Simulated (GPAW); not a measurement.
# H2 in line between two Ni chains: converging a transmission, part 2 of 4

Wanted: a convergence study of zero-bias transport through H2 in line between two Ni chains, with run times.

GPAW 26.7.0; GPAW LCAO, PAW setups; Landauer transmission from Green's functions with principal layers (ASE), zero bias.

So far, conductance (G₀): step 2 (base settings) 1.03; step 3 (k-points along the lead 2) 0.994; step 4 (k-points along the lead 4) 1.04.

## 5. K-points along the lead: lead_nz = 8

run.py

```python
import json
import numpy as np
from ase import Atoms
from ase.transport.calculators import TransportCalculator
from gpaw import GPAW, FermiDirac
from gpaw.lcao.tools import get_lcao_hamiltonian
from scipy.linalg import eigh

# The junction with lead layers at both ends, along the third cell vector
device = Atoms(
    ['Ni', 'Ni', 'Ni', 'Ni', 'Ni', 'Ni', 'Ni', 'H', 'H', 'Ni', 'Ni', 'Ni', 'Ni', 'Ni', 'Ni', 'Ni'],
    positions=[
        [4.50000, 4.50000, 1.08000],
        [4.50000, 4.50000, 3.24000],
        [4.50000, 4.50000, 5.40000],
        [4.50000, 4.50000, 7.56000],
        [4.50000, 4.50000, 9.72000],
        [4.50000, 4.50000, 11.88000],
        [4.50000, 4.50000, 14.04000],
        [4.50000, 4.50000, 15.35390],
        [4.50000, 4.50000, 16.20390],
        [4.50000, 4.50000, 17.51780],
        [4.50000, 4.50000, 19.67780],
        [4.50000, 4.50000, 21.83780],
        [4.50000, 4.50000, 23.99780],
        [4.50000, 4.50000, 26.15780],
        [4.50000, 4.50000, 28.31780],
        [4.50000, 4.50000, 30.47780]],
    cell=[[9.0, 0.0, 0.0], [0.0, 9.0, 0.0], [0.0, 0.0, 31.5578]],
    pbc=True,
    magmoms=[1.0, 1.0, 1.0, 1.0, 1.0, 1.0, 1.0, 0.0, 0.0, 1.0, 1.0, 1.0, 1.0, 1.0, 1.0, 1.0])

# One principal layer of the lead: the first 5 atoms of the device
lead = Atoms(
    ['Ni', 'Ni', 'Ni', 'Ni', 'Ni'],
    positions=[
        [4.50000, 4.50000, 1.08000],
        [4.50000, 4.50000, 3.24000],
        [4.50000, 4.50000, 5.40000],
        [4.50000, 4.50000, 7.56000],
        [4.50000, 4.50000, 9.72000]],
    cell=[[9.0, 0.0, 0.0], [0.0, 9.0, 0.0], [0.0, 0.0, 10.8]],
    pbc=True,
    magmoms=[1.0, 1.0, 1.0, 1.0, 1.0])

settings = dict(mode='lcao', basis='szp(dzp)', xc='LDA', h=0.18,
                occupations=FermiDirac(0.1), maxiter=250,
                mixer=dict(beta=0.05, nmaxold=8, weight=100.0),
                convergence=dict(density=0.0001))
energies = np.arange(-2, 2 + 1e-9, 0.05)
eta = 0.0001
n1, n2 = 1, 1
# k and -k transmit alike, so half of the mesh across the current serves
mesh = [(i, j) for i in range(n1) for j in range(n2) if (i, j) <= (-i % n1, -j % n2)]
weights = np.array([1 if (i, j) == (-i % n1, -j % n2) else 2 for i, j in mesh]) / (n1 * n2)

# [... helper functions left out ...]
fermi_lead = ground_state(lead, (1, 1, 8), 'lead.txt')
fermi_device = ground_state(device, (1, 1, 3), 'device.txt')
# [... loop over the mesh left out, but for ...]
        # Shift the lead onto the potential of the device's first layer
        shift = ((H[:, 0, 0] - H0[:, 0, 0]) / S0[0, 0]).real.mean()
# [...]
kT = 8.617333e-5 * 300
bias = [0.1, 0.2, 0.5, 1.0, 1.5, 2.0]
# [... integrals and printing left out ...]
```

Launch:

```
OMP_NUM_THREADS=1 OPENBLAS_NUM_THREADS=1 python run.py
```

Log:

```text
basis functions: device 218, principal layer 75
Fermi level: lead -3.4813 eV, device -3.4282 eV; lead shifted by 0.0002 eV
largest coupling past the next layer 9.86e-06 eV, largest misfit of the first layer 0.185 eV
  E-E_F (eV)   T up        T down      [channel counts left out]
    -2.000    1.0673e+00  9.9741e-01
    -1.950    1.0794e+00  9.9595e-01
    -1.900    1.0921e+00  9.9379e-01
[...]
1.950    2.3073e+00  2.1731e+00
     2.000    2.3225e+00  2.1854e+00
conductance at 300 K: 1.0306 G0 a cell; thermopower -0.7905 uV/K
current from the zero-bias T(E) at 0.1 V: 7.9798 uA
current from the zero-bias T(E) at 0.2 V: 15.927 uA
current from the zero-bias T(E) at 0.5 V: 39.326 uA
current from the zero-bias T(E) at 1.0 V: 76.154 uA
current from the zero-bias T(E) at 1.5 V: 111.99 uA
current from the zero-bias T(E) at 2.0 V: 153.58 uA
```

It took 5.4 min on 1 thread of Intel Xeon 6975P-C (Granite Rapids), shared host; peak memory 2.1 GiB.

The conductance equals that of the base run to 0.2 %.

## 6. Varying the k-points along the lead: lead_nz = 30

Edit run.py of step 5 so:

```diff
@@ -57,3 +57,3 @@
 # [... helper functions left out ...]
-fermi_lead = ground_state(lead, (1, 1, 8), 'lead.txt')
+fermi_lead = ground_state(lead, (1, 1, 30), 'lead.txt')
 fermi_device = ground_state(device, (1, 1, 3), 'device.txt')
```

Log:

```text
basis functions: device 218, principal layer 75
Fermi level: lead -3.4837 eV, device -3.4282 eV; lead shifted by -0.0007 eV
largest coupling past the next layer 9.86e-06 eV, largest misfit of the first layer 0.184 eV
  E-E_F (eV)   T up        T down      [channel counts left out]
    -2.000    1.0672e+00  9.9744e-01
    -1.950    1.0795e+00  9.9600e-01
    -1.900    1.0924e+00  9.9385e-01
[...]
1.950    2.3116e+00  2.1754e+00
     2.000    2.3269e+00  2.1862e+00
conductance at 300 K: 1.0304 G0 a cell; thermopower -0.7954 uV/K
current from the zero-bias T(E) at 0.1 V: 7.9783 uA
current from the zero-bias T(E) at 0.2 V: 15.926 uA
current from the zero-bias T(E) at 0.5 V: 39.331 uA
current from the zero-bias T(E) at 1.0 V: 76.157 uA
current from the zero-bias T(E) at 1.5 V: 111.95 uA
current from the zero-bias T(E) at 2.0 V: 153.51 uA
```

Elapsed: 6.2 min, on 1 thread; peak memory 2.1 GiB.

Each spin. The transmission, zone mean by energy, zero at the Fermi level:

```
energy (eV)  T, spin up  T, spin down
    -2.0000        1.07         0.997
    -1.8000        1.12          1.36
    -1.7500        1.13          1.08
    -1.5000        1.18          1.01
    -1.2500        1.33          1.14
    -1.0000        1.53          1.21
    -0.7500       0.945          1.21
    -0.5000       0.598          1.22
    -0.2500       0.694          1.25
     0.0000       0.768          1.30
     0.2500       0.816          1.19
     0.5000       0.845          1.00
     0.7500       0.863         0.846
     1.0000       0.877         0.864
     1.2500       0.889         0.874
     1.5000       0.898         0.883
     1.7000        2.11          2.30
     1.7500        2.15          2.24
     2.0000        2.33          2.19
```

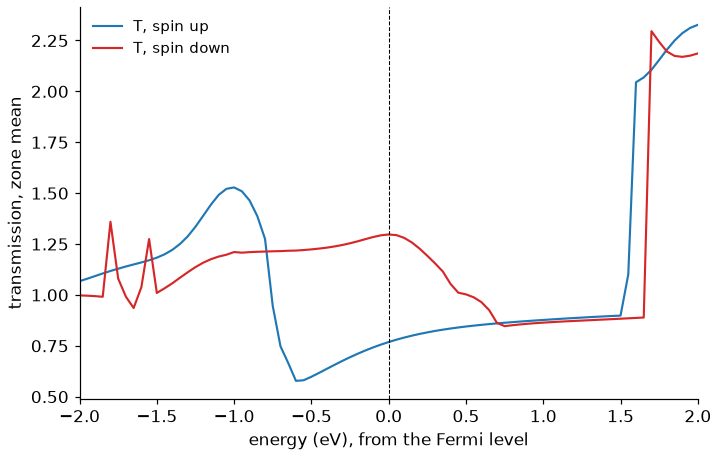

Transmission, zone mean against energy.

The conductance equals that of the base run to 0.2 %.

## 7. Convergence in the k-points along the lead

The runs and the base run on one axis.

This step: convergence of the conductance (GPAW 26.7.0).

Table of conductance by k-points along the lead:

```
k-points along the lead  conductance (G₀)
                    2.0             0.994
                    4.0              1.04
                    8.0              1.03
                   11.0              1.03
                   30.0              1.03
```

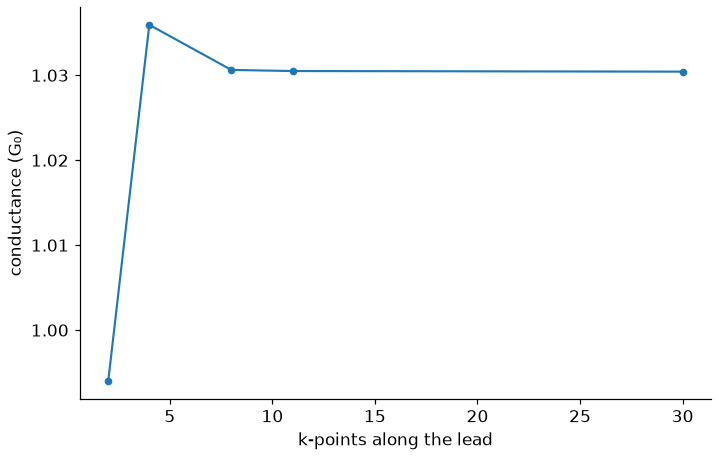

Conductance, plotted against k-points along the lead.

## 8. Varying the density threshold: conv = 0.1

The Hamiltonian is taken from the last density. The density threshold is one of the tests that end the cycle; the energy must settle too, so a loose value may not be the test that decides.

This step: GPAW LCAO, PAW setups; Landauer transmission from Green's functions with principal layers (ASE), zero bias (GPAW 26.7.0).

Edit run.py of step 6 so:

```diff
@@ -48,3 +48,3 @@
                 mixer=dict(beta=0.05, nmaxold=8, weight=100.0),
-                convergence=dict(density=0.0001))
+                convergence=dict(density=0.1))
 energies = np.arange(-2, 2 + 1e-9, 0.05)
@@ -57,3 +57,3 @@
 # [... helper functions left out ...]
-fermi_lead = ground_state(lead, (1, 1, 30), 'lead.txt')
+fermi_lead = ground_state(lead, (1, 1, 11), 'lead.txt')
 fermi_device = ground_state(device, (1, 1, 3), 'device.txt')
```

Log:

```text
basis functions: device 218, principal layer 75
Fermi level: lead -3.4809 eV, device -3.4204 eV; lead shifted by -0.0140 eV
largest coupling past the next layer 9.86e-06 eV, largest misfit of the first layer 0.452 eV
  E-E_F (eV)   T up        T down      [channel counts left out]
    -2.000    1.0262e+00  9.9786e-01
    -1.950    1.0467e+00  9.9661e-01
    -1.900    1.0750e+00  9.9467e-01
    -1.850    1.1076e+00  9.9178e-01
    -1.800    1.1362e+00  1.0730e+00
    -1.750    1.1538e+00  1.1497e+00
    -1.700    1.1592e+00  1.0093e+00
    -1.650    1.1570e+00  9.6818e-01
    -1.600    1.1488e+00  1.0425e+00
    -1.550    1.1321e+00  1.4478e+00
    -1.500    1.1043e+00  1.0226e+00
    -1.450    1.0710e+00  1.0410e+00
    -1.400    1.0470e+00  1.0628e+00
    -1.350    1.0507e+00  1.0899e+00
    -1.300    1.0978e+00  1.1176e+00
    -1.250    1.1947e+00  1.1435e+00
[...]
1.650    2.0884e+00  8.8143e-01
     1.700    2.1971e+00  1.9767e+00
     1.750    2.2692e+00  2.1822e+00
     1.800    2.3161e+00  2.2552e+00
     1.850    2.3432e+00  2.2833e+00
     1.900    2.3545e+00  2.2899e+00
     1.950    2.3539e+00  2.2849e+00
     2.000    2.3451e+00  2.2739e+00
conductance at 300 K: 1.0306 G0 a cell; thermopower 0.9535 uV/K
current from the zero-bias T(E) at 0.1 V: 7.9768 uA
current from the zero-bias T(E) at 0.2 V: 15.908 uA
current from the zero-bias T(E) at 0.5 V: 39.205 uA
current from the zero-bias T(E) at 1.0 V: 76.068 uA
current from the zero-bias T(E) at 1.5 V: 111.59 uA
current from the zero-bias T(E) at 2.0 V: 152.77 uA
```

Wall time 3.5 min (1 thread); peak memory 2.1 GiB.

Numbers from this step:

```
conductance                                 : 1.031 G₀
largest misfit of the first principal layer : 0.4524 eV
shift that aligns the lead                  : -0.01400 eV
transmission at the Fermi level, spin up    : 0.7666
transmission at the Fermi level, spin down  : 1.302
```

Each spin. Transmission, zone mean against energy, zero at the Fermi level:

```
energy (eV)  T, spin up  T, spin down
    -2.0000        1.03         0.998
    -1.7500        1.15          1.15
    -1.5500        1.13          1.45
    -1.5000        1.10          1.02
    -1.2500        1.19          1.14
    -1.0000        1.71          1.21
    -0.7500       0.832          1.20
    -0.5000       0.612          1.20
    -0.2500       0.698          1.28
    -0.1000       0.742          1.33
     0.0000       0.767          1.30
     0.2500       0.812          1.15
     0.5000       0.841          1.05
     0.7500       0.859         0.854
     1.0000       0.872         0.865
     1.2500       0.884         0.871
     1.5000       0.894         0.876
     1.7500        2.27          2.18
     2.0000        2.35          2.27
```

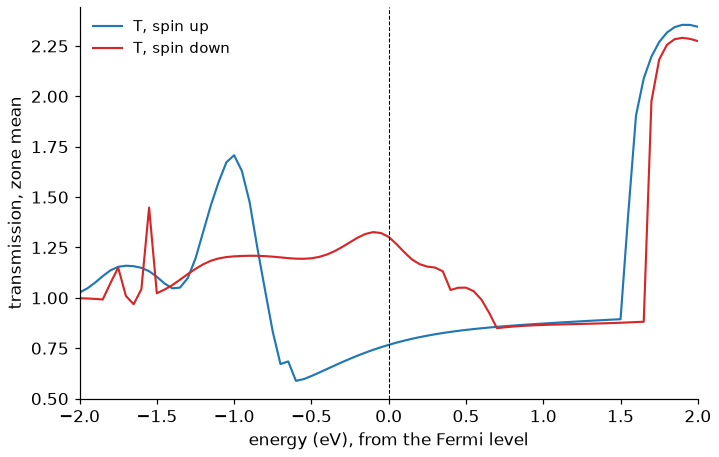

Transmission, zone mean against energy.

Not self-consistent under bias; the bias window is split evenly. The current through one cell, from the zero-bias transmission by bias:

```
bias (V)  current through one cell, from the zero-bias transmission (μA)
   0.100                                                            7.98
   0.200                                                            15.9
   0.500                                                            39.2
   1.000                                                            76.1
   1.500                                                             112
   2.000                                                             153
```

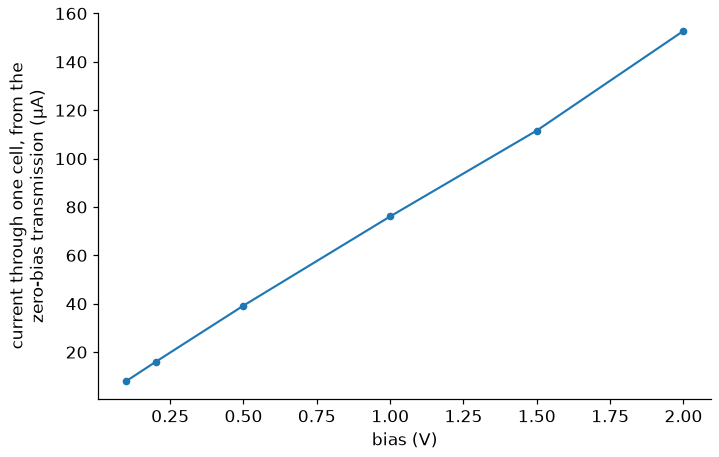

Current through one cell, from the zero-bias transmission against bias.

Site moment by atom:

```
atom  site moment (μB)
 Ni1              1.29
 Ni2              1.27
 Ni3              1.07
 Ni4              1.28
 Ni5              1.30
 Ni6              1.28
 Ni7              0.99
  H8              0.00
  H9              0.00
Ni10              0.99
Ni11              1.28
Ni12              1.30
Ni13              1.28
Ni14              1.07
Ni15              1.27
Ni16              1.29
```

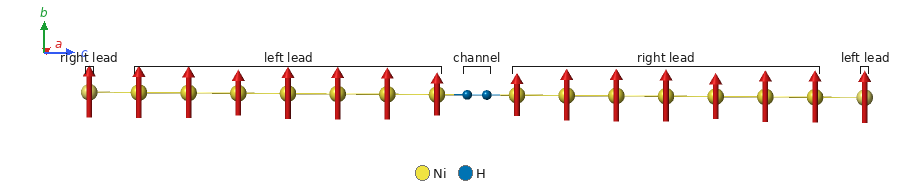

Site moment as arrows, the longest 1.30 μB. Up and down stand for the sign. Arrows give size and sign along the axis of quantisation, drawn up and down the page. Some periodic images of atoms are drawn too.

The conductance equals that of the base run to 0.2 %. The first layer now differs from the lead by 0.45 eV after a shift of -0.014 eV, a far poorer match of lead and junction than at the start, whatever the conductance shows.

## 9. Varying the density threshold: conv = 0.01

Edit run.py of step 8 so:

```diff
@@ -48,3 +48,3 @@
                 mixer=dict(beta=0.05, nmaxold=8, weight=100.0),
-                convergence=dict(density=0.1))
+                convergence=dict(density=0.01))
 energies = np.arange(-2, 2 + 1e-9, 0.05)
```

Log:

```text
basis functions: device 218, principal layer 75
Fermi level: lead -3.4809 eV, device -3.4193 eV; lead shifted by 0.0074 eV
largest coupling past the next layer 9.86e-06 eV, largest misfit of the first layer 0.337 eV
  E-E_F (eV)   T up        T down      [channel counts left out]
    -2.000    1.0263e+00  9.9853e-01
    -1.950    1.0432e+00  9.9740e-01
    -1.900    1.0643e+00  9.9539e-01
    -1.850    1.0889e+00  9.9215e-01
    -1.800    1.1149e+00  1.8436e+00
    -1.750    1.1374e+00  1.0122e+00
    -1.700    1.1526e+00  9.6904e-01
    -1.650    1.1606e+00  8.1325e-01
    -1.600    1.1617e+00  1.0563e+00
    -1.550    1.1529e+00  1.2356e+00
    -1.500    1.1305e+00  1.0276e+00
    -1.450    1.0985e+00  1.0525e+00
    -1.400    1.0714e+00  1.0788e+00
    -1.350    1.0692e+00  1.1043e+00
    -1.300    1.1105e+00  1.1258e+00
    -1.250    1.2037e+00  1.1405e+00
[...]
1.650    2.1958e+00  8.8587e-01
     1.700    2.1720e+00  2.6585e+00
     1.750    2.1964e+00  2.4303e+00
     1.800    2.2363e+00  2.3116e+00
     1.850    2.2754e+00  2.2512e+00
     1.900    2.3059e+00  2.2236e+00
     1.950    2.3249e+00  2.2145e+00
     2.000    2.3329e+00  2.2152e+00
conductance at 300 K: 1.0408 G0 a cell; thermopower -1.842 uV/K
current from the zero-bias T(E) at 0.1 V: 8.0564 uA
current from the zero-bias T(E) at 0.2 V: 16.066 uA
current from the zero-bias T(E) at 0.5 V: 39.424 uA
current from the zero-bias T(E) at 1.0 V: 75.897 uA
current from the zero-bias T(E) at 1.5 V: 111.96 uA
current from the zero-bias T(E) at 2.0 V: 153.54 uA
```

It took 3.6 min on 1 thread; peak memory 2.1 GiB.

Numbers from this step:

| Property | Result |
| --- | --- |
| conductance | 1.041 G₀ |
| largest misfit of the first principal layer | 0.3371 eV |
| shift that aligns the lead | 0.007409 eV |
| transmission at the Fermi level, spin up | 0.7717 |
| transmission at the Fermi level, spin down | 1.316 |

Each spin. Table of transmission, zone mean by energy, zero at the Fermi level:

```
energy (eV)  T, spin up  T, spin down
    -2.0000        1.03         0.999
    -1.8000        1.11          1.84
    -1.7500        1.14          1.01
    -1.5000        1.13          1.03
    -1.2500        1.20          1.14
    -1.0000        1.74          1.19
    -0.7500       0.988          1.26
    -0.5000       0.618          1.23
    -0.2500       0.705          1.20
     0.0000       0.772          1.32
     0.2500       0.816          1.19
     0.5000       0.845         0.971
     0.7500       0.864         0.855
     1.0000       0.879         0.868
     1.2500       0.889         0.875
     1.5000       0.897         0.881
     1.6000        2.35         0.884
     1.7000        2.17          2.66
     1.7500        2.20          2.43
     2.0000        2.33          2.22
```

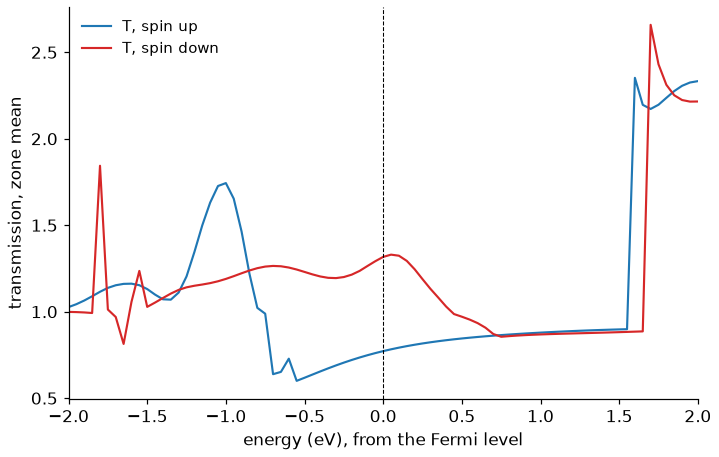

Transmission, zone mean, plotted against energy.

Not self-consistent under bias; the bias window is split evenly. Table of current through one cell, from the zero-bias transmission by bias:

```
bias (V)  current through one cell, from the zero-bias transmission (μA)
   0.100                                                            8.06
   0.200                                                            16.1
   0.500                                                            39.4
   1.000                                                            75.9
   1.500                                                             112
   2.000                                                             154
```

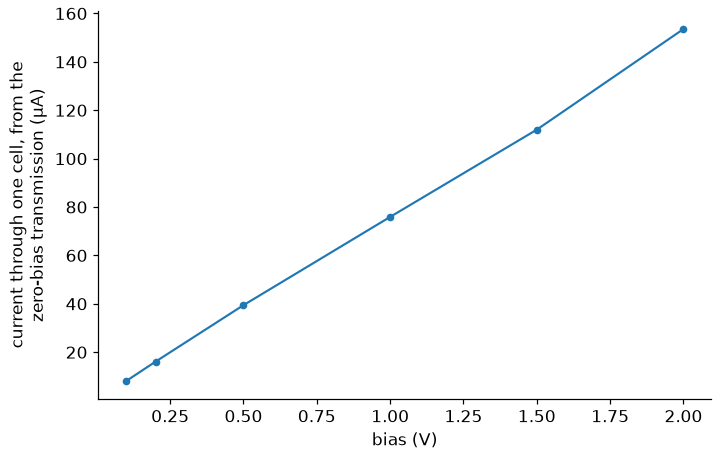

Current through one cell, from the zero-bias transmission, plotted against bias.

The conductance, 1.04 G₀, lies 1.0 % above that of the base run. The first layer now differs from the lead by 0.34 eV after a shift of 0.0074 eV, a far poorer match of lead and junction than at the start, whatever the conductance shows.

## 10. Density threshold: conv = 0.001

Edit run.py of step 9 so:

```diff
@@ -48,3 +48,3 @@
                 mixer=dict(beta=0.05, nmaxold=8, weight=100.0),
-                convergence=dict(density=0.01))
+                convergence=dict(density=0.001))
 energies = np.arange(-2, 2 + 1e-9, 0.05)
```

Log:

```text
basis functions: device 218, principal layer 75
Fermi level: lead -3.4822 eV, device -3.4292 eV; lead shifted by -0.0034 eV
largest coupling past the next layer 9.86e-06 eV, largest misfit of the first layer 0.181 eV
  E-E_F (eV)   T up        T down      [channel counts left out]
    -2.000    1.0682e+00  9.9727e-01
    -1.950    1.0798e+00  9.9579e-01
    -1.900    1.0921e+00  9.9362e-01
[...]
1.950    2.3096e+00  2.1761e+00
     2.000    2.3251e+00  2.1874e+00
conductance at 300 K: 1.031 G0 a cell; thermopower -1.052 uV/K
current from the zero-bias T(E) at 0.1 V: 7.983 uA
current from the zero-bias T(E) at 0.2 V: 15.936 uA
current from the zero-bias T(E) at 0.5 V: 39.328 uA
current from the zero-bias T(E) at 1.0 V: 76.108 uA
current from the zero-bias T(E) at 1.5 V: 111.89 uA
current from the zero-bias T(E) at 2.0 V: 153.38 uA
```

Elapsed: 4.9 min, on 1 thread; peak memory 2.1 GiB.

Each spin. The transmission, zone mean by energy, zero at the Fermi level:

```
energy (eV)  T, spin up  T, spin down
    -2.0000        1.07         0.997
    -1.7500        1.13         0.987
    -1.5500        1.17          1.30
    -1.5000        1.18          1.00
    -1.2500        1.33          1.14
    -1.0500        1.52          1.20
    -1.0000        1.47          1.20
    -0.7500       0.924          1.21
    -0.5000       0.596          1.22
    -0.2500       0.692          1.25
     0.0000       0.767          1.30
     0.0500       0.779          1.30
     0.2500       0.815          1.19
     0.5000       0.844          1.01
     0.7500       0.863         0.846
     1.0000       0.877         0.864
     1.2500       0.889         0.874
     1.5000       0.898         0.883
     1.7500        2.15          2.20
     2.0000        2.33          2.19
```

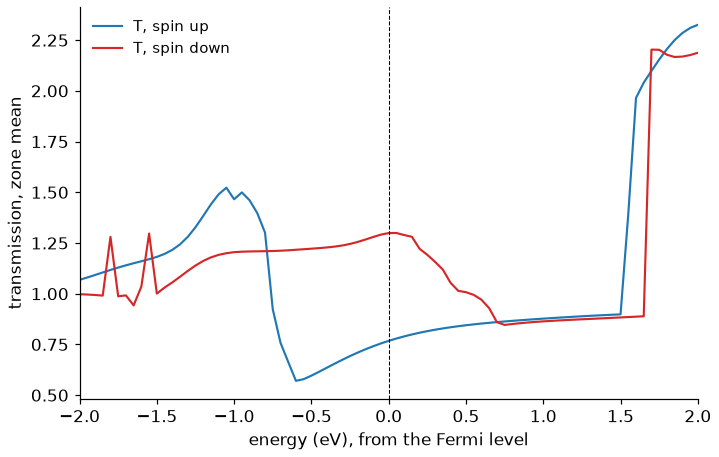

Transmission, zone mean against energy.

The conductance equals that of the base run to 0.2 %.

## 11. Varying the density threshold: conv = 1e-06

Edit run.py of step 10 so:

```diff
@@ -48,3 +48,3 @@
                 mixer=dict(beta=0.05, nmaxold=8, weight=100.0),
-                convergence=dict(density=0.001))
+                convergence=dict(density=1e-06))
 energies = np.arange(-2, 2 + 1e-9, 0.05)
```

Log:

```text
basis functions: device 218, principal layer 75
Fermi level: lead -3.4828 eV, device -3.4279 eV; lead shifted by 0.0004 eV
largest coupling past the next layer 9.86e-06 eV, largest misfit of the first layer 0.183 eV
  E-E_F (eV)   T up        T down      [channel counts left out]
    -2.000    1.0676e+00  9.9741e-01
    -1.950    1.0798e+00  9.9595e-01
    -1.900    1.0926e+00  9.9379e-01
[...]
1.950    2.3114e+00  2.1745e+00
     2.000    2.3269e+00  2.1858e+00
conductance at 300 K: 1.0306 G0 a cell; thermopower -0.7859 uV/K
current from the zero-bias T(E) at 0.1 V: 7.9793 uA
current from the zero-bias T(E) at 0.2 V: 15.927 uA
current from the zero-bias T(E) at 0.5 V: 39.33 uA
current from the zero-bias T(E) at 1.0 V: 76.161 uA
current from the zero-bias T(E) at 1.5 V: 112.02 uA
current from the zero-bias T(E) at 2.0 V: 153.63 uA
```

Elapsed: 8.9 min, on 1 thread; peak memory 2.1 GiB.

The conductance equals that of the base run to 0.2 %.

(Part 2 of 4 ends here.)

[Logs are printed without paths, hosts, clocks, repeated set-up lines and the standing remarks that a program may print on its own settings, such as how far it seeks lower states.]

[Hosts, paths, dates, database ids (printed as entryN), source tags and the programs' standing remarks are cut or masked in the printed files.]
